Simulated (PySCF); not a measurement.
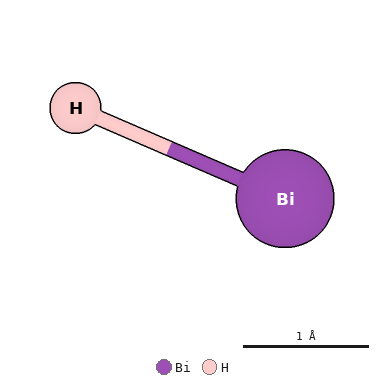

A diatomic species, drawn at its r2SCAN/def2-SVPD (UKS) bond length. State: charge −1, doublet. Singly occupied orbitals: π↑. Program: PySCF 2.14.0; Bi def2-SVPD with ECP60, H def2-SVPD; scalar-relativistic core potentials.

Give the equilibrium distance, the harmonic wavenumber and the dissociation energy to ground-configuration atoms with CCSD(T)/def2-SVPD (UHF); CCSD/def2-SVPD (UHF); HF/def2-SVPD (UHF); r2SCAN/def2-SVPD (UKS).

The species is BiH⁻.

```
                  level  r_e (Å)  ω_e (cm⁻¹)  D_e (eV)
CCSD(T)/def2-SVPD (UHF)    1.833        1609      2.56
   CCSD/def2-SVPD (UHF)    1.831        1619      2.51
     HF/def2-SVPD (UHF)    1.824        1680      1.60
 r2SCAN/def2-SVPD (UKS)    1.833        1644      2.64
```
